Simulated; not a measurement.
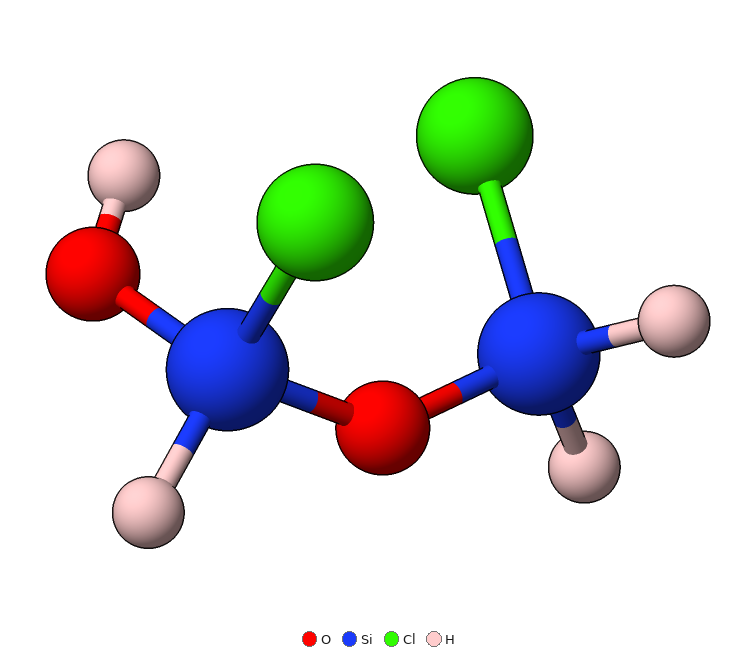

Source: calculation with the program.

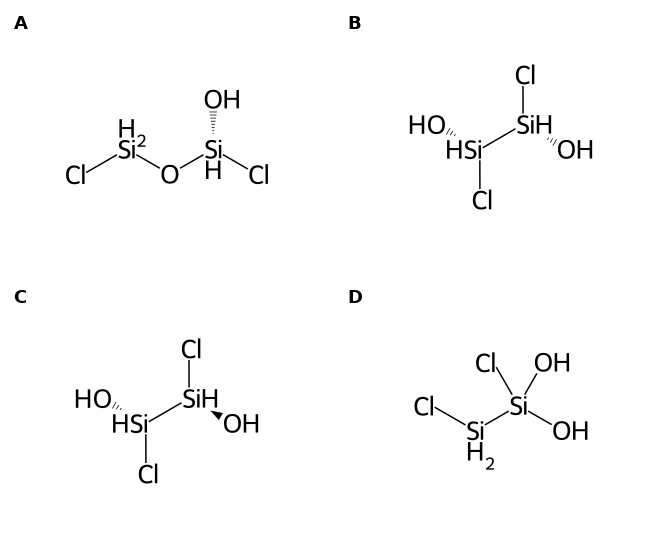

**The first picture shows one of the molecules drawn in the second. Which?**

A, `O[Si@H](Cl)O[SiH2]Cl`.

Time and hardware: 4 timed runs behind this needed 18 to 69 s of wall time each, on 2 threads of AMD EPYC 7R13, plus one NVIDIA H100 GPU for 3 of the runs. Shared hosts and GPUs; development build.
